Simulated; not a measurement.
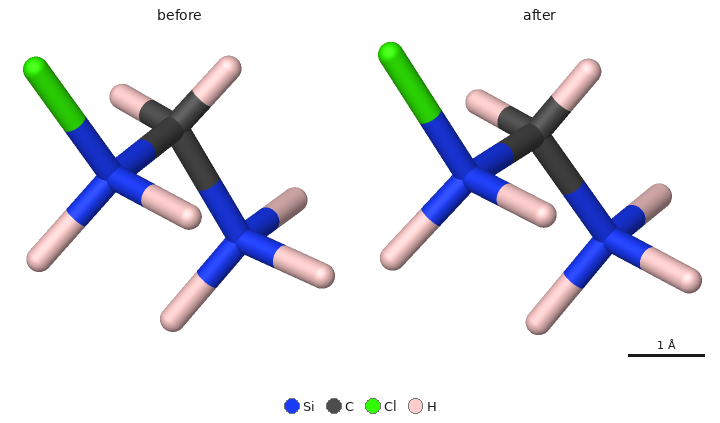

The structure of CH₇ClSi₂ (coarse preliminary run) before (left) and after (right) a relaxation, at one scale.

A stick model, seen from a free direction.

The start comes from a force field.

Computed with an electronic-structure code, RKS PBE-D4/def2-SVP. Settings: force threshold 0.03 eV/Å; at most 200 steps.

Describe what moved and what it gained.

Answer. The largest move after the best rigid fit is that of the Cl atom, 0.21 Å. Largest moves by element: Cl 0.21 Å, Si 0.16 Å, H 0.15 Å, C 0.10 Å. Near-neighbour distances that change, for instance: Cl–Si 1.955 → 2.090 Å, C–H 1.049 → 1.111 Å, H–Si 1.449 → 1.505 Å, C–Si 1.827 → 1.879 Å. Among the angles between lasting bonds that change: Si–C–Si 104.8° → 114.6°, C–Si–H 106.0° → 110.5°, H–Si–H 112.6° → 108.4°. After 5 accepted moves (6 points after the start) the energy has fallen by 47.0 kJ/mol. Largest force component: 2.7 eV/Å at the start, 0.0081 eV/Å at the end. The line search rejected the trial step at point 5 of the run, counted from 0.

Time and hardware: the run behind this (11 atoms in its input) needed 14 s of wall time on 4 threads (processor not recorded). The program was a development build.
